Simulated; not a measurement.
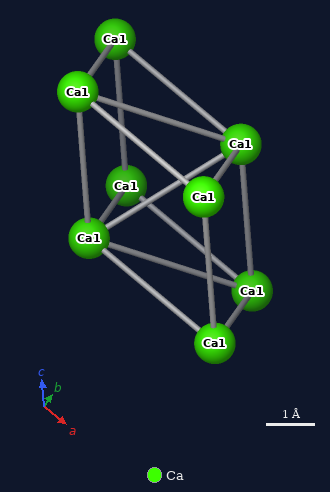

*The structure as given in the input (ball-and-stick view of the cell of the calculation, seen slightly off an axis; atoms are numbered from 1 in the order of the input). An atom can appear more than once, as a periodic image.*

# Ca: single-point calculation

The run: single-point calculation of Ca (1 atom in the cell). Method and program: DFT PBE, scalar-relativistic, plane waves, PAW, no spin polarisation.

The structure was made by a generator, so it may or may not be a known phase. Figures and captions count atoms from 1; the log counts them from 0 in places.

Input file:
```yaml
crystal:
  lattice:
    - [-2.2437682198, 2.2437682198, 2.0893735067]
    - [2.2437682198, -2.2437682198, 2.0893735067]
    - [2.2437682198, 2.2437682198, -2.0893735067]
  atoms:
    - { symbol: Ca, position: [0.0, 0.0, 0.0] }
basis:
  ecutwfc: 420
kpoints:
  mp_grid: { grid: [18, 18, 18] }
  band_path:
    path:
      - [[0.0, 0.0, 0.0], [0.0, 0.0, 0.5], [-0.5, 0.5, 0.5], [0.0, 0.0, 0.0], [0.46677849, 0.46677849, -0.46677849]]
      - [[-0.46677849, 0.53322151, 0.46677849], [-0.5, 0.5, 0.5]]
      - [[0.0, 0.0, 0.5], [0.25, 0.25, 0.25], [0.0, 0.5, 0.0], [0.0, 0.0, 0.0]]
    npoints: 14
hamiltonian:
  xc: pbe
scf:
  occupations: { method: gaussian, width: 0.1 }
  n_extra_bands: 6
output:
  forces: true
  stress: true
  eigenvalues: true
  populations: true
  dos: { projected: true, de: 0.02, nscf_kmesh: { grid: [22, 22, 22] } }
  bader: true
  write_density: true
  write_potential: true
  elf: true
  volumetric_format: npy
```

Launch command:
```bash
dft run input.yaml --threads 1 --pin off --max-ram 2560MiB --backend cpu --events-out ev --progress --plain --runs-dir out
```

What the program printed:
```
scf.n_extra_bands = 6 over 5 filled bands (N_el = 10.0): the run solves 11 bands
Engine: dft, x86_64-unknown-linux-gnu
Pseudopotentials: kind: paw
Pseudopotential: Ca, paw, valence charge 10, recommended cutoff 420 eV (normal), Ca.paw
Functional definition: PBE
  parameter kappa = 0.804
  parameter beta = 0.06672455060314922
  exchange = pbe_x(kappa = kappa, mu = beta*pi^2/3)
  correlation = pbe_c(beta = beta)
Crystal: 1 atoms, lattice volume = 42.076 Å³
Basis set: ecut = 420 eV, 831 PW (Γ), exchange–correlation on 54×54×54 points (8 copies of the dense FFT grid, shifted against one another)
Bands: 11, of which v1, the nominal top of the filled ones, is band 5 counted from 1 (4 counted from 0)
Symmetry: 16 space group operations
Space group: I4/mmm (ITA 139), of the structure as read, at distance tolerance 3.5e-5 Å
k-points: 480 of 5832
Non-local potential: Ca, projectors of the file, l = 0: 3, l = 1: 2, l = 2: 2
PAW form: soft (Blöchl's): semilocal exchange-correlation on the pseudo side does not see the compensation charge
PAW one-centre angular grid: Ca, 110 points (default); XC on 64 Gauss nodes
Initial density: superposition of atomic densities (neutral atoms: chi_scale 0, normalization atom), corrected by the library's trained network
Initial wavefunctions: pseudopotential atomic-orbital guess
Functional: x = pbe(κ = 0.804, μ = 0.2195149727645171), c = pbe(β = 0.06672455060314922)
SCF iter   1: F=—  HF=-1816.847774 eV  |F-HF|=—  |Δ(HF+E_count)|=         —  Δρ=1.37e-3  dr2=1.16e-3  ethr=1.77e-3  ⟨swp⟩=7.2  Hψ=43609  notcnv=0
preconditioner: auto → Kerker (q_TF=auto, 2.147 Å⁻¹)  [metal: Δε(μ)=0.006 eV  Ē_g=4.542 eV  σ=0.100 eV  W_gap=0.03  n_scr=12 (ndim 8)  ℏωp=8.1 eV  f_vac=0.000  D(μ)=1.47/eV (n_scr^D=12)]
SCF iter   2: F=—  HF=-1816.847673 eV  |F-HF|=—  |Δ(HF+E_count)|=   1.01e-4  Δρ=8.64e-4  dr2=5.25e-4  ethr=1.16e-5  ⟨swp⟩=1.9  Hψ=10489  notcnv=0  defer=1
SCF iter   3: F=—  HF=-1816.847678 eV  |F-HF|=—  |Δ(HF+E_count)|=   4.34e-6  Δρ=1.95e-4  dr2=3.03e-5  ethr=5.25e-6  ⟨swp⟩=1.0  Hψ=4823  notcnv=0  defer=1
SCF iter   4: F=—  HF=-1816.847674 eV  |F-HF|=—  |Δ(HF+E_count)|=   3.54e-6  Δρ=6.24e-5  dr2=9.50e-7  ethr=3.03e-7  ⟨swp⟩=1.4  Hψ=5304  notcnv=0  defer=1
iter 5 did not close the SCF: its close was put off for the readings that it lacked (scf_convergence_deferred on its scf_iter line)
SCF iter   5: F=-1816.847675 eV  HF=-1816.847675 eV  |F-HF|=1.91e-8  |Δ(HF+E_count)|=   8.59e-7  Δρ=7.15e-6  dr2=1.28e-8  ethr=9.50e-9  ⟨swp⟩=2.2  Hψ=5857  notcnv=0  defer=1
SCF iter   6: F=-1816.847675 eV  HF=-1816.847675 eV  |F-HF|=4.13e-10  |Δ(HF+E_count)|=   1.98e-8  Δρ=1.15e-6  dr2=4.21e-10  ethr=1.28e-10  ⟨swp⟩=7.9  Hψ=30234  notcnv=0
SCF 1 converged in 6 iterations: F = -1816.847675 eV  dr2 = 4.21e-10
  greatest PAW one-centre occupation: 0.996 electrons in one spin orbital (limit 2), on the Ca atom at site 0 (counted from 0), in its partial waves of l = 0
```

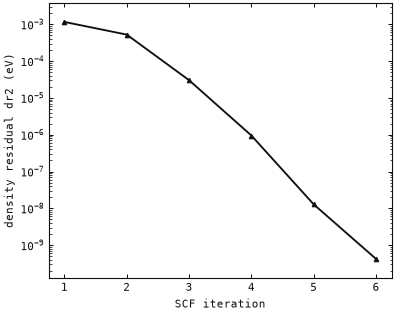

*Convergence of the self-consistent field: density residual dr2 against the SCF iteration.*

The residual falls at every step.

```
NSCF: frozen V_eff on 115 k-points
NSCF: frozen V_eff on 834 k-points
SCF converged after 6 iterations
Free energy (F): -1816.847675 eV
Harris-Foulkes:  -1816.847675 eV  (|F-HF|=4.13e-10)
Internal energy: -1816.840261 eV  (E = F + TS)
E sigma→0 (E₀):  -1816.843968 eV
Entropy (-TS):   -0.007414 eV (-7.414 meV/atom)
Fermi energy:    5.023625 eV
--- Per-component energies (eV) ---
  E_band       = -174.954763
  E_kinetic    = 275.569192
  E_local      = -847.841405  (includes V_loc(G=0)·N_el)
  E_nonlocal   = 63.663570
  E_hartree    = 283.758394
  E_xc         = -135.902062
  E_vxc        = -169.393959  (∫ρ·V_xc dr)
  E_paw        = -858.244135  (= ΣΔE_a)
  E_vpaw       = -64.469083  (= ΣTr[D̂ρ^β])
  E_aug_tail   = -0.000006  (compensation charges beyond the density's cutoff)
  E_ewald      = -597.843809
  E_smearing   = -0.007414  (= −TS)
  E_closure    = -0.000000  (closes the sum)
  Σ components = -1816.847675   (vs F -1816.847675, Δ=0.00e0)
--- Forces (eV/Å), atoms counted from 1 ---
  atom   1  Ca     0.00000000    -0.00000000    -0.00000000
  max |Σ_I F_I| component: 3.94e-31 eV/Å
--- Stress (GPa, compression-positive) ---
        0.001425      -0.000000      -0.000000
       -0.000000       0.001425       0.000000
       -0.000000       0.000000       0.006188
  P = ⅓ Tr σ = 0.0030 GPa (0.030 kbar)
--- Band table (eV; the first three rows and the last of 480) ---
  k-point 0: bands = ["-37.0528", "-17.9766", "-17.9625", "-17.9625", "0.9421", "7.0997", "7.4355", "7.4355", "8.1306", "8.5575", "14.9247"]
  k-point 1: bands = ["-37.0523", "-17.9778", "-17.9668", "-17.9623", "0.9955", "7.0846", "7.4067", "7.4761", "8.0874", "8.5510", "14.8432"]
  k-point 2: bands = ["-37.0511", "-17.9815", "-17.9794", "-17.9620", "1.1540", "7.0197", "7.3260", "7.5966", "7.9923", "8.5344", "14.4964"]
  k-point 479: bands = ["-37.0267", "-18.0699", "-18.0699", "-18.0644", "4.9885", "5.1214", "8.5641", "8.5641", "9.1440", "9.1440", "9.2356"]
--- Löwdin populations: 1 site ---
  site symbol       q [e]
     0     Ca      9.4932
  spilling = 0.050677 (of n_electrons = 10.000000)
--- Bader charges: 1 site ---
  site symbol  charge [e]  shift [e]
     0     Ca      0.0000     0.0000
  estimated error of the sums over rays = 3.8e-7 e
```

File populations.tsv:
```
# site	symbol	l	j	q
# orbitals = lowdin
# n_electrons = 10.000000
# spilling = 0.050677
0	Ca	0_3S	-	1.997420
0	Ca	0_4S	-	1.497255
0	Ca	1_3P	-	5.998553
```

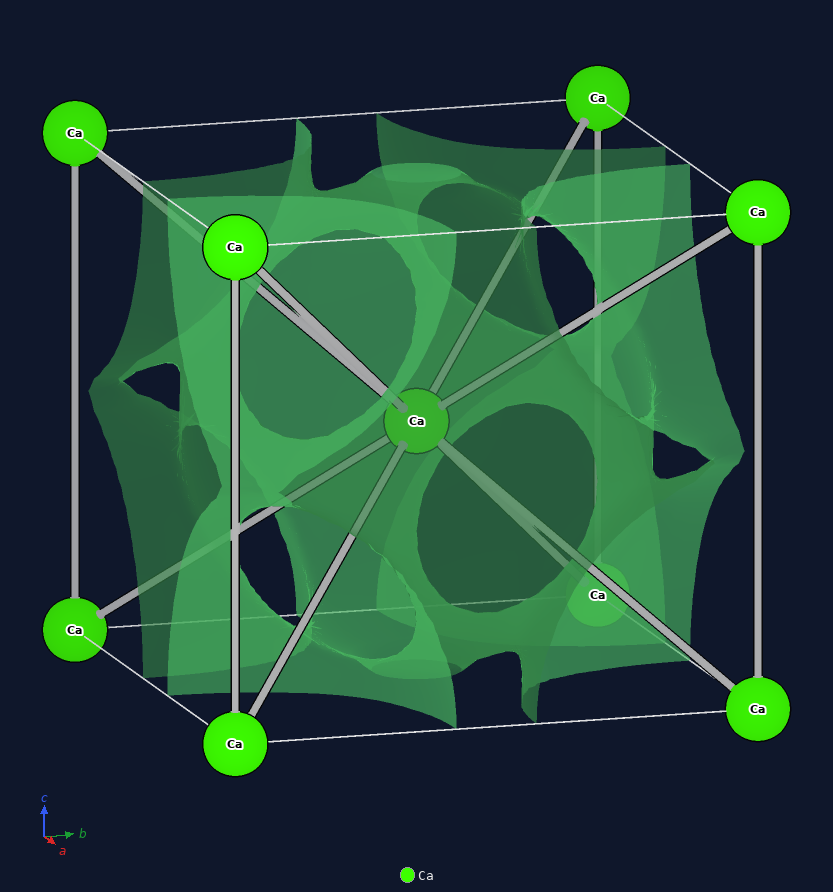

*Isosurface of the electron localisation function at 0.5 (green), seen slightly off an axis. Core shells and regions of very low density are left out. Sticks mark near contacts. The outline is the cell set on symmetry axes.*

Along the contacts the grid gives the following. Ca–Ca (3.80 Å): the ELF is about 0.30 at the midpoint (no shared electron pair). Ca–Ca (4.18 Å): the ELF is about 0.50 at the midpoint, which marks metallic bonding. The fields are those of the smooth PAW valence density.

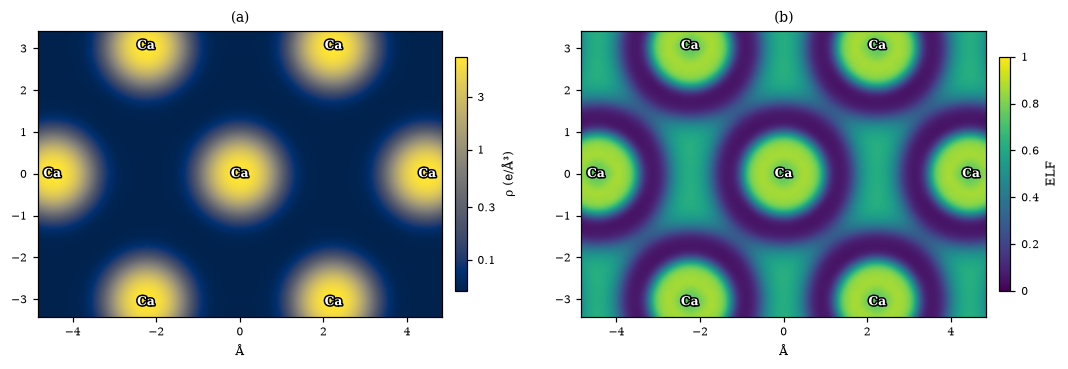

*(a) valence charge density (pseudo); (b) electron localisation function on the (011) plane of the conventional cell.*

Atoms in the plane: Ca. Ca–Ca (3.80 Å): ρ is about 0.05 e/Å³ halfway; the ELF is about 0.30 at the midpoint (no shared electron pair). Away from the nuclei the density in this plane falls to 0.05 e/Å³ at its lowest. The ELF has a maximum of about 0.65 in the space between the atoms. The strong features right at Ca lie inside the PAW spheres (semicore, d or f shells) and say nothing about bonding.

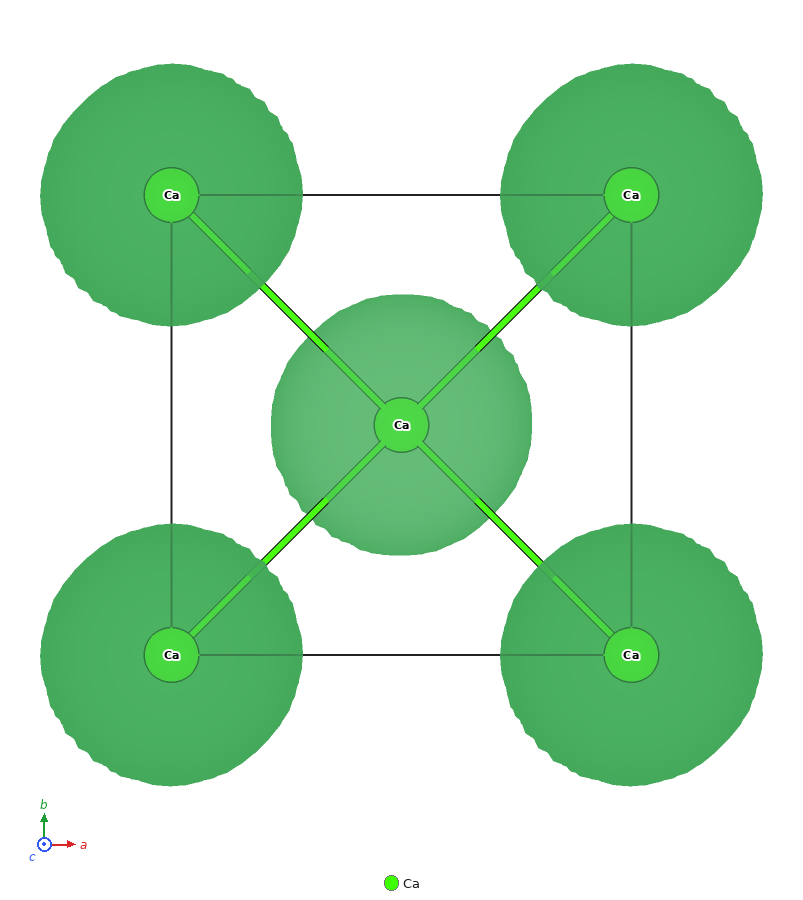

*Isosurface of the valence charge density (pseudo) at 0.1 e/Å³ (green), seen along the c axis. Sticks mark near contacts. The outline is the cell set on symmetry axes.*

At this value the density breaks into separate islands; it holds about 80 % of the electrons treated as valence (semicore included). It is pinched off along the Ca–Ca (3.80 Å) and Ca–Ca (4.18 Å) contacts. On the grid the lowest density along these lines, outside the cores, is 0.05 e/Å³ (Ca–Ca, 3.80 Å) and 0.05 e/Å³ (Ca–Ca, 4.18 Å).

Summary:

| quantity | value |
| --- | --- |
| outcome | converged |
| space group (tolerance 0.01 Å) | I4/mmm (139) |
| electrons treated | 10 |
| free energy | −1816.8477 eV |
| Fermi energy | 5.024 eV |
| gap on the k-point mesh | none (metallic) |
| pressure | 0.00 GPa |
| largest force (length of the vector) | under 0.001 eV/Å |
| hardware | 1 thread of Intel Xeon @ 2.70GHz, 189 GiB of memory available, shared host |
| wall time | 27 s |
| peak memory | 0.55 GiB |
